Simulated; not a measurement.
## SiH$_{3}$OF: geometry relaxation

SiH$_{3}$OF, computed with RHF/def2-SVP.

The input holds or restrains some coordinates. It belongs to a series of runs on one base structure; here: pulled along the bonds that form and break, towards end A. Figures and captions count atoms from 1; the log counts them from 0 in places.

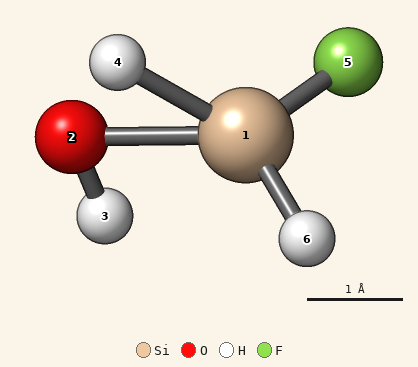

Figure 1. The structure as given in the input (ball-and-stick view, seen at a tilt; atoms are numbered from 1 in the order of the input).

The input
```yaml
crystal:
  periodic: [false, false, false]
  atoms:
    - { symbol: Si, position_ang: [0.0, 0.0, 0.0] }
    - { symbol: O, position_ang: [1.0382, 0.0, 1.5673] }
    - { symbol: H, position_ang: [0.1287, -0.2814, 1.9044] }
    - { symbol: H, position_ang: [1.629, 0.0, 0.3193] }
    - { symbol: F, position_ang: [-0.7489, 1.2974, -0.5295] }
    - { symbol: H, position_ang: [-0.6877, -1.1914, -0.4862] }
basis:
  gaussian: { orbitals: def2-SVP }
hamiltonian:
  xc: hf
relax:
  f_tol: 0.15
  max_steps: 25
  restrain:
    - { distance: [1, 3], at: 2.21, k: 30.0 }
    - { distance: [0, 1], at: 1.68, k: 30.0 }
    - { distance: [0, 3], at: 1.46, k: 30.0 }
```

Hardware: 1 thread of Intel Xeon @ 2.50GHz (Skylake/Cascade Lake), 32 GiB of memory available, shared host.

Run as:
```bash
dft run input.yaml --threads 1 --pin off --max-ram 2048MiB --backend cpu --events-out ev --progress --plain --runs-dir out
```

The program's output
```
The last accepted step is kept in [file] (removed where the run ends without a failure and the disk answers)
Engine: dft, x86_64-unknown-linux-gnu
Functional definition: HF
  exchange = exact_x
  correlation = 0
612 factors; integrals over basis functions are off by at most 2.9e-4 eV
mean field evaluation 1: about -12639.3351 eV, gradient 4.1e1 eV
mean field evaluation 2: about -12639.3356 eV, gradient 4.1e1 eV
mean field evaluation 4: about -12642.7390 eV, gradient 3.2e0 eV
mean field evaluation 8: about -12642.7989 eV, gradient 1.2e-1 eV
mean field -12642.79897826 eV, -464.6142928542 hartree, gradient 2.4e-5 eV, S^2 0.000000; 0 other end points of the search recorded, 0 dependent functions left out
the calculation of the forces begins
reference -12642.79897826 eV, -464.6142928542 hartree; 17, 17 occupied and 44, 44 virtual orbitals, 612 factors
relax step   1: F+E_penalty+E_count = -12642.79897826 eV  Δ(F+E_penalty+E_count) = +0.000e0 eV  max|allowed force component| = 8.008e0 eV/Å  E_restraint = 11.51394045 eV  max|allowed force component, restraints' pulls added| = 2.913e1 eV/Å  Δτ_max = 0.0000 Å  (30 SCF iters, accepted)
  distance O 1 - H 3 = 1.3808 Å
  distance Si 0 - O 1 = 1.8800 Å
  distance Si 0 - H 3 = 1.6600 Å
these checks for a lower state are left out or cut short: starts, cluster_reference, orbital_swaps, neighbouring_geometries, increment
612 factors; integrals over basis functions are off by at most 5.3e-4 eV
mean field evaluation 16: about -12645.5331 eV, gradient 1.0e-2 eV
mean field -12645.53309644 eV, -464.7147698439 hartree, gradient 1.7e-5 eV, S^2 0.000000; 0 other end points of the search recorded, 0 dependent functions left out
the calculation of the forces begins
reference -12645.53309644 eV, -464.7147698439 hartree; 17, 17 occupied and 44, 44 virtual orbitals, 612 factors
relax step   2: F+E_penalty+E_count = -12645.53309644 eV  Δ(F+E_penalty+E_count) = -2.734e0 eV  max|allowed force component| = 5.217e0 eV/Å  E_restraint = 4.24511257 eV  max|allowed force component, restraints' pulls added| = 1.795e1 eV/Å  Δτ_max = 0.1984 Å  (29 SCF iters, accepted)
  distance O 1 - H 3 = 1.7148 Å
  distance Si 0 - O 1 = 1.8521 Å
  distance Si 0 - H 3 = 1.5501 Å
these checks for a lower state are left out or cut short: starts, cluster_reference, orbital_swaps, neighbouring_geometries, increment
612 factors; integrals over basis functions are off by at most 7.4e-4 eV
mean field -12647.16791140 eV, -464.7748481856 hartree, gradient 1.5e-5 eV, S^2 0.000000; 0 other end points of the search recorded, 0 dependent functions left out
the calculation of the forces begins
reference -12647.16791140 eV, -464.7748481856 hartree; 17, 17 occupied and 44, 44 virtual orbitals, 612 factors
relax step   3: F+E_penalty+E_count = -12647.16791140 eV  Δ(F+E_penalty+E_count) = -1.635e0 eV  max|allowed force component| = 3.708e0 eV/Å  E_restraint = 0.86381212 eV  max|allowed force component, restraints' pulls added| = 8.330e0 eV/Å  Δτ_max = 0.1990 Å  (29 SCF iters, accepted)
  distance O 1 - H 3 = 1.9951 Å
  distance Si 0 - O 1 = 1.7739 Å
  distance Si 0 - H 3 = 1.5108 Å
these checks for a lower state are left out or cut short: starts, cluster_reference, orbital_swaps, neighbouring_geometries, increment
612 factors; integrals over basis functions are off by at most 7.7e-4 eV
mean field -12648.58803882 eV, -464.8270369056 hartree, gradient 1.1e-5 eV, S^2 0.000000; 0 other end points of the search recorded, 0 dependent functions left out
the calculation of the forces begins
reference -12648.58803882 eV, -464.8270369056 hartree; 17, 17 occupied and 44, 44 virtual orbitals, 612 factors
relax step   4: F+E_penalty+E_count = -12648.58803882 eV  Δ(F+E_penalty+E_count) = -1.420e0 eV  max|allowed force component| = 2.488e0 eV/Å  E_restraint = 0.00880249 eV  max|allowed force component, restraints' pulls added| = 2.609e0 eV/Å  Δτ_max = 0.1949 Å  (28 SCF iters, accepted)
  distance O 1 - H 3 = 2.2000 Å
  distance Si 0 - O 1 = 1.6779 Å
  distance Si 0 - H 3 = 1.4820 Å
these checks for a lower state are left out or cut short: starts, cluster_reference, orbital_swaps, neighbouring_geometries, increment
612 factors; integrals over basis functions are off by at most 6.7e-4 eV
mean field evaluation 32: about -12648.9286 eV, gradient 4.3e-1 eV
mean field -12648.92998461 eV, -464.8396031817 hartree, gradient 1.3e-5 eV, S^2 0.000000; 0 other end points of the search recorded, 0 dependent functions left out
the calculation of the forces begins
reference -12648.92998461 eV, -464.8396031817 hartree; 17, 17 occupied and 44, 44 virtual orbitals, 612 factors
relax step   5: F+E_penalty+E_count = -12648.92998461 eV  Δ(F+E_penalty+E_count) = -3.419e-1 eV  max|allowed force component| = 2.247e0 eV/Å  E_restraint = 0.06335595 eV  max|allowed force component, restraints' pulls added| = 1.357e0 eV/Å  Δτ_max = 0.2000 Å  (27 SCF iters, accepted)
  distance O 1 - H 3 = 2.2631 Å
  distance Si 0 - O 1 = 1.6493 Å
  distance Si 0 - H 3 = 1.4386 Å
these checks for a lower state are left out or cut short: starts, cluster_reference, orbital_swaps, neighbouring_geometries, increment
612 factors; integrals over basis functions are off by at most 7.5e-4 eV
mean field -12649.04667025 eV, -464.8438913001 hartree, gradient 8.2e-6 eV, S^2 0.000000; 0 other end points of the search recorded, 0 dependent functions left out
the calculation of the forces begins
reference -12649.04667025 eV, -464.8438913001 hartree; 17, 17 occupied and 44, 44 virtual orbitals, 612 factors
relax step   6: F+E_penalty+E_count = -12649.04667025 eV  Δ(F+E_penalty+E_count) = -1.167e-1 eV  max|allowed force component| = 1.636e0 eV/Å  E_restraint = 0.07086919 eV  max|allowed force component, restraints' pulls added| = 8.079e-1 eV/Å  Δτ_max = 0.1253 Å  (27 SCF iters, accepted)
  distance O 1 - H 3 = 2.2640 Å
  distance Si 0 - O 1 = 1.6455 Å
  distance Si 0 - H 3 = 1.4351 Å
these checks for a lower state are left out or cut short: starts, cluster_reference, orbital_swaps, neighbouring_geometries, increment
612 factors; integrals over basis functions are off by at most 7.4e-4 eV
mean field -12649.07034111 eV, -464.8447611880 hartree, gradient 1.9e-5 eV, S^2 0.000000; 0 other end points of the search recorded, 0 dependent functions left out
the calculation of the forces begins
reference -12649.07034111 eV, -464.8447611880 hartree; 17, 17 occupied and 44, 44 virtual orbitals, 612 factors
relax step   7: F+E_penalty+E_count = -12649.07034111 eV  Δ(F+E_penalty+E_count) = -2.367e-2 eV  max|allowed force component| = 1.110e0 eV/Å  E_restraint = 0.05449141 eV  max|allowed force component, restraints' pulls added| = 3.080e-1 eV/Å  Δτ_max = 0.0604 Å  (22 SCF iters, accepted)
  distance O 1 - H 3 = 2.2527 Å
  distance Si 0 - O 1 = 1.6411 Å
  distance Si 0 - H 3 = 1.4428 Å
these checks for a lower state are left out or cut short: starts, cluster_reference, orbital_swaps, neighbouring_geometries, increment
612 factors; integrals over basis functions are off by at most 7.3e-4 eV
mean field -12649.07623183 eV, -464.8449776679 hartree, gradient 1.1e-5 eV, S^2 0.000000; 0 other end points of the search recorded, 0 dependent functions left out
the calculation of the forces begins
reference -12649.07623183 eV, -464.8449776679 hartree; 17, 17 occupied and 44, 44 virtual orbitals, 612 factors
relax step   8: F+E_penalty+E_count = -12649.07623183 eV  Δ(F+E_penalty+E_count) = -5.891e-3 eV  max|allowed force component| = 1.109e0 eV/Å  E_restraint = 0.05411646 eV  max|allowed force component, restraints' pulls added| = 2.473e-1 eV/Å  Δτ_max = 0.0400 Å  (22 SCF iters, accepted)
  distance O 1 - H 3 = 2.2546 Å
  distance Si 0 - O 1 = 1.6422 Å
  distance Si 0 - H 3 = 1.4462 Å
these checks for a lower state are left out or cut short: starts, cluster_reference, orbital_swaps, neighbouring_geometries, increment
612 factors; integrals over basis functions are off by at most 7.4e-4 eV
mean field -12649.08088256 eV, -464.8451485792 hartree, gradient 1.8e-5 eV, S^2 0.000000; 0 other end points of the search recorded, 0 dependent functions left out
the calculation of the forces begins
reference -12649.08088256 eV, -464.8451485792 hartree; 17, 17 occupied and 44, 44 virtual orbitals, 612 factors
relax step   9: F+E_penalty+E_count = -12649.08088256 eV  Δ(F+E_penalty+E_count) = -4.651e-3 eV  max|allowed force component| = 1.117e0 eV/Å  E_restraint = 0.05682511 eV  max|allowed force component, restraints' pulls added| = 2.335e-2 eV/Å  Δτ_max = 0.0249 Å  (21 SCF iters, accepted)
  distance O 1 - H 3 = 2.2569 Å
  distance Si 0 - O 1 = 1.6435 Å
  distance Si 0 - H 3 = 1.4440 Å
612 factors; integrals over basis functions are off by at most 7.4e-4 eV
mean field evaluation 64: about -12649.0804 eV, gradient 3.5e-1 eV
```

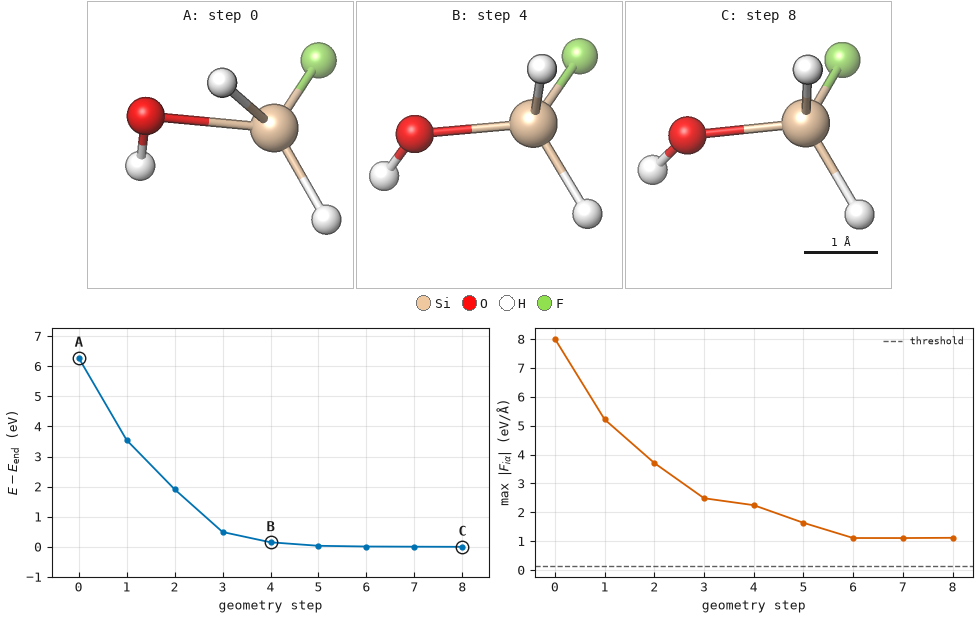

Figure 2. Frames of the restrained relaxation (ball-and-stick view, seen at a tilt) above the curves, on which the letters mark them (the first geometry is step 0 here and step 1 in the log).

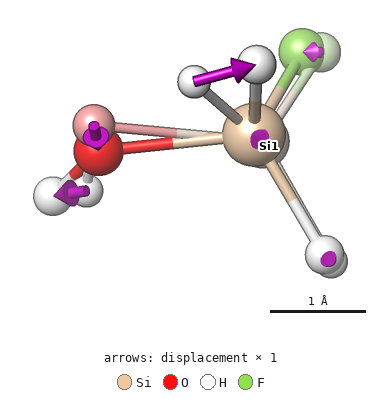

Figure 3. Start (faint) and end (solid) with the displacements as pink arrows, at true length (ball-and-stick view, seen at a tilt). The two geometries are laid on each other by the best rigid fit. Over 8 geometry steps the energy falls by 6.282 eV. The largest force component goes from 8 to 1.1 eV/Å. The atom that moves furthest after the best rigid fit is H4 (0.69 Å). Largest moves by element: H 0.69 Å, O 0.44 Å, Si 0.26 Å, F 0.23 Å. Distances before and after: Si1–O2 1.880 → 1.644 Å, Si1–H4 1.660 → 1.444 Å, O2–H3 1.010 → 0.945 Å, Si1–F5 1.589 → 1.604 Å. Among the angles that change: O2–Si1–H4 45.4° → 93.7°, Si1–O2–H3 77.3° → 123.6°, O2–Si1–F5 122.6° → 112.3°. (Atoms are counted from 1 in the order of the input.)

```
mean field -12649.08088256 eV, -464.8451485792 hartree, gradient 1.8e-5 eV, S^2 0.000000; 1 other end points of the search recorded, 0 dependent functions left out
the calculation of the forces begins
reference -12649.08088256 eV, -464.8451485792 hartree; 17, 17 occupied and 44, 44 virtual orbitals, 612 factors
Total energy: -12649.08088256 eV, -464.8451485792 hartree
Atom 0 at     0.258973    -0.037404     0.028957 Å, force     0.672905    -0.024071     0.944519 eV/Å
Atom 1 at     0.608158    -0.092930     1.633981 Å, force    -0.885237    -0.063429     0.179583 eV/Å
Atom 2 at    -0.046566    -0.193421     2.307619 Å, force     0.007198     0.013776    -0.010553 eV/Å
Atom 3 at     1.644489     0.065633    -0.364659 Å, force     0.209832     0.062678    -1.117214 eV/Å
Atom 4 at    -0.590286     1.265566    -0.364281 Å, force    -0.009477     0.001347     0.011117 eV/Å
Atom 5 at    -0.515468    -1.182844    -0.466316 Å, force     0.004780     0.009700    -0.007452 eV/Å
Dipole moment:    -0.181791    -0.305237     0.114269 e Å
```

Trajectory as extended XYZ (Å, eV, eV/Å), 9 frames, from step=1 to step=9
```
6
Properties=species:S:1:pos:R:3:forces:R:3 step=1 energy=-12642.79898
Si    0.0000    0.0000    0.0000    7.8157   0.2635  -1.6818
O     1.0382    0.0000    1.5673   -8.0075  -0.5601   3.3336
H     0.1287   -0.2814    1.9044    2.8144   0.2073   1.9585
H     1.6290    0.0000    0.3193   -0.8745  -0.1219  -5.4923
F    -0.7489    1.2974   -0.5295   -0.8864   0.2755   0.8666
H    -0.6877   -1.1914   -0.4862   -0.8617  -0.0643   1.0155
6
Properties=species:S:1:pos:R:3:forces:R:3 step=2 energy=-12645.53310
Si    0.1137    0.0109    0.0020    5.2168   0.1551   1.1777
O     0.9189    0.0128    1.6699   -3.9891   0.4062  -1.7704
H     0.0984   -0.2988    1.9512   -1.2147  -0.8771   3.3772
H     1.6590   -0.0006    0.1231   -0.7311   0.1537  -4.3361
F    -0.7440    1.2811   -0.5067    0.3876  -0.4722   0.7228
H    -0.6868   -1.1807   -0.4643    0.3306   0.6343   0.8287
6
Properties=species:S:1:pos:R:3:forces:R:3 step=3 energy=-12647.16791
Si    0.1895    0.0156    0.0567    3.0392   0.1543   0.8453
O     0.8135    0.0290    1.7171   -1.0303   1.1306  -3.7075
H     0.0485   -0.3211    2.0180   -3.0184  -1.5868   3.6732
H     1.6947    0.0021   -0.0726   -0.8456   0.2430  -2.6766
F    -0.7205    1.2616   -0.4929    1.0140  -0.7676   0.9011
H    -0.6665   -1.1626   -0.4511    0.8412   0.8264   0.9645
6
Properties=species:S:1:pos:R:3:forces:R:3 step=4 energy=-12648.58804
Si    0.2653    0.0110    0.0704    1.0065   0.2174   0.2216
O     0.7026    0.0456    1.6900   -2.4876  -0.5894  -0.8819
H    -0.0412   -0.3615    2.1211    0.4026   0.2940   1.0028
H     1.7085    0.0173   -0.2664   -0.5931   0.2221  -1.4690
F    -0.6659    1.2464   -0.4538    0.9576  -0.4791   0.5777
H    -0.6100   -1.1341   -0.3860    0.7140   0.3348   0.5488
6
Properties=species:S:1:pos:R:3:forces:R:3 step=5 energy=-12648.92999
Si    0.2155   -0.0140    0.0866    2.0648  -0.1649  -0.0347
O     0.6507   -0.0814    1.6760   -2.2474  -0.0817   0.5113
H    -0.0484   -0.2806    2.3039    0.7769   0.2056  -0.2410
H     1.5703    0.0978   -0.3841    0.4798  -0.0995  -0.9322
F    -0.5272    1.2764   -0.4837   -0.6437   0.3156   0.4753
H    -0.5017   -1.1737   -0.4233   -0.4304  -0.1751   0.2213
6
Properties=species:S:1:pos:R:3:forces:R:3 step=6 energy=-12649.04667
Si    0.2473   -0.0319    0.0081    0.4974  -0.0807   1.6363
O     0.5462   -0.1039    1.6247   -0.2397   0.1068  -0.2636
H     0.0163   -0.2166    2.3901   -0.4250  -0.0268  -0.0304
H     1.6315    0.0808   -0.3536    0.4317   0.0359  -1.1125
F    -0.5700    1.2740   -0.4215   -0.1387   0.1247  -0.0177
H    -0.5120   -1.1779   -0.4725   -0.1257  -0.1600  -0.2121
6
Properties=species:S:1:pos:R:3:forces:R:3 step=7 energy=-12649.07034
Si    0.2505   -0.0278    0.0276    0.6876  -0.1073   0.9500
O     0.5897   -0.0822    1.6324   -0.8116  -0.0273   0.2997
H    -0.0182   -0.2274    2.3417   -0.0302   0.0478  -0.1781
H     1.6380    0.0680   -0.3559    0.2498   0.0675  -1.1098
F    -0.5828    1.2694   -0.4081   -0.0538   0.0657   0.0679
H    -0.5179   -1.1755   -0.4624   -0.0418  -0.0463  -0.0297
6
Properties=species:S:1:pos:R:3:forces:R:3 step=8 energy=-12649.07623
Si    0.2555   -0.0337    0.0313    0.7494  -0.0051   0.8426
O     0.6071   -0.0781    1.6348   -0.9960  -0.1126   0.3254
H    -0.0414   -0.2176    2.3106    0.0975   0.0578  -0.1093
H     1.6435    0.0676   -0.3622    0.1661   0.0430  -1.1091
F    -0.5848    1.2688   -0.3820   -0.0295  -0.0083   0.0367
H    -0.5206   -1.1824   -0.4572    0.0124   0.0252   0.0137
6
Properties=species:S:1:pos:R:3:forces:R:3 step=9 energy=-12649.08088
Si    0.2590   -0.0374    0.0290    0.6729  -0.0241   0.9445
O     0.6082   -0.0929    1.6340   -0.8852  -0.0634   0.1796
H    -0.0466   -0.1934    2.3076    0.0072   0.0138  -0.0106
H     1.6445    0.0656   -0.3647    0.2098   0.0627  -1.1172
F    -0.5903    1.2656   -0.3643   -0.0095   0.0013   0.0111
H    -0.5155   -1.1828   -0.4663    0.0048   0.0097  -0.0075
```

Key numbers

| quantity | value |
| --- | --- |
| outcome | converged under the restraints of the input |
| total energy | −12649.0809 eV |
| mean-field energy | −12649.0809 eV |
| largest force (length of the vector) at the end, held atoms and coordinates included | 1.160 eV/Å |
| wall time | 11 s |
| peak memory | 0.13 GiB |
